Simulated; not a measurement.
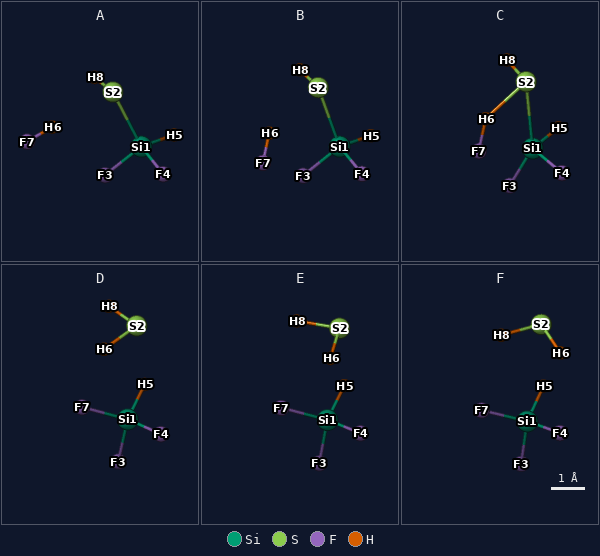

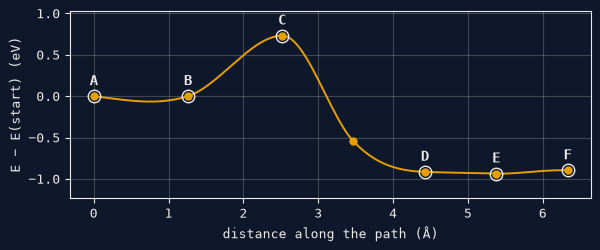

A search for the minimum-energy path of SiH$_{3}$SF$_{3}$, made up of SiH₂SF₂ and HF by the nudged elastic band. Images are numbered from 0 (start) to 6 (end). Frames A to F are images 0, 1, 2, 4, 5, 6. A ball-and-stick model, seen at a tilt.

These are results of RKS PBE0-D4/def2-SVP, not measurements.

Input file:
```yaml
crystal:
  periodic: [false, false, false]
  atoms:
    - {symbol: Si, position_ang: [-0.926804, -0.634007, -0.369493]}
    - {symbol: S, position_ang: [0.269921, -0.191200, 1.327765]}
    - {symbol: F, position_ang: [-0.107807, -0.405817, -1.699625]}
    - {symbol: F, position_ang: [-2.122069, 0.395085, -0.316298]}
    - {symbol: H, position_ang: [-1.445363, -2.008606, -0.383396]}
    - {symbol: H, position_ang: [1.331450, 1.611188, 0.431497]}
    - {symbol: F, position_ang: [1.787227, 2.318291, 0.032159]}
    - {symbol: H, position_ang: [1.213446, -1.084933, 0.977391]}
basis:
  gaussian: {orbitals: def2-SVP}
hamiltonian: {xc: pbe0, dispersion: d4}
neb:
  images: 5
  climbing: true
  max_iterations: 40
  initial_path: idpp
  final_atoms:
    - {symbol: Si, position_ang: [-0.648645, -0.026379, -1.132357]}
    - {symbol: S, position_ang: [0.855437, -0.592577, 2.083635]}
    - {symbol: F, position_ang: [-1.308663, 0.220311, -2.542768]}
    - {symbol: F, position_ang: [-1.126624, 1.141372, -0.188345]}
    - {symbol: H, position_ang: [-1.040728, -1.336668, -0.626334]}
    - {symbol: H, position_ang: [0.411236, 0.656034, 2.294045]}
    - {symbol: F, position_ang: [0.910667, 0.093651, -1.325282]}
    - {symbol: H, position_ang: [1.947320, -0.155743, 1.437404]}
```

Run as
```bash
dft run in.yaml --threads 4 --pin off --events-out ev --progress --plain --max-ram 9574MiB
```

> Describe the mechanism and the energy profile.

The highest point, image 2, lies 0.73 eV above the start and 1.63 eV above the end; the end is at −0.90 eV relative to the start. Image 5 lies below both ends, at −0.94 eV, so an end isn't at the bottom of its valley. Breaking: H6–F7 (0.93 → 1.10 at the top → 3.70 Å), Si1–S2 (2.12 → 2.36 at the top → 3.60 Å). Forming: S2–H6 (2.28 → 1.69 at the top → 1.34 Å), Si1–F7 (4.03 → 1.91 at the top → 1.58 Å). The band converged in 16 iterations. The largest component of the band force went from 4.8 to 0.033 eV/Å. The climbing image converged on the top of the path. The largest force component is 0.89 eV/Å at the start and 1.07 eV/Å at the end; unless such forces sit on atoms held in place, that end is no minimum, and the barrier measured from it can be far off.

Limits of the set-up: the start holds two separate molecules, 2.3 Å apart at their closest, whose relative position is a soft coordinate.

Cost: 100 s on 4 threads of Arm Neoverse V2, with other jobs on the host.
